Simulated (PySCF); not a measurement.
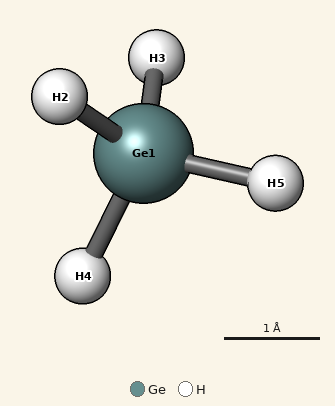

**Figure 1.** The structure (ball-and-stick view, seen at a tilt; atoms are numbered from 1 in the order of the input). Sticks mark near contacts. Bond lengths as drawn: Ge–H 1.53 Å.

## GeH4: excited-state calculation

- system: GeH4, SMILES [GeH4]
- method: EOM-CCSD/6-31G*, RHF (PySCF 2.14.0)

The geometry comes from this level: PBE0-D4/def2-TZVP.

## Input file (run.py)
```python
# [GeH4]
import numpy
from pyscf import gto, cc

molecule = gto.M(
    atom='''
Ge     0.000100     0.000100     0.000000
H      1.148100    -0.756300     0.680600
H     -1.238800    -0.030000     0.904200
H     -0.329200    -0.669100    -1.340600
H      0.419800     1.455400    -0.244100
''',
    max_memory=40,
    spin=0,
    verbose=3,
    basis='6-31g*',
    charge=0,
)

mf = molecule.RHF()
mf.direct_scf_tol = 1e-10
mf.conv_tol = 1e-08
mf.max_cycle = 60
mf.kernel()

mycc = cc.CCSD(mf, frozen=9)
mycc.kernel()
e_final = mycc.e_tot
print(f'total energy: {e_final:.8f} hartree')

e, vec = mycc.eomee_ccsd_singlet(nroots=3)
roots = numpy.atleast_1d(e) * 27.211386
print('EOM-EE-CCSD roots (eV)')
for i, w in enumerate(roots, 1):
    print('%3d %10.4f' % (i, w))
```

Machine: 1 thread of Arm Neoverse V1, 24 GiB of memory available, shared host.

Run as:
```bash
OMP_NUM_THREADS=1 python run.py
```

## What the program printed
```
converged SCF energy = -2077.37838150558
E(CCSD) = -2077.638484656286  E_corr = -0.2601031507054729
total energy: -2077.63848466 hartree
EOM-EE-CCSD roots (eV)
  1    10.1148
  2    10.1155
  3    10.1157
```

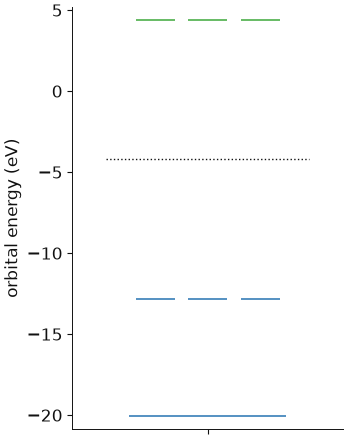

**Figure 2.** Orbital energies near the frontier (SCF reference); the dotted line parts filled from empty levels, and levels within 0.02 eV of each other stand side by side. Highest filled −12.81 eV, lowest empty 4.39 eV, 17.20 eV apart.

## Summary

```tsv
quantity	value
outcome	converged
total energy	−2077.638485 hartree
SCF energy	−2077.378382 hartree
correlation energy	−0.260103 hartree
basis functions	40
T1 diagnostic	0.011
HOMO of the SCF reference	−12.81 eV
LUMO of the SCF reference	4.39 eV
wall time	8.1 s
peak memory	0.14 GiB
```
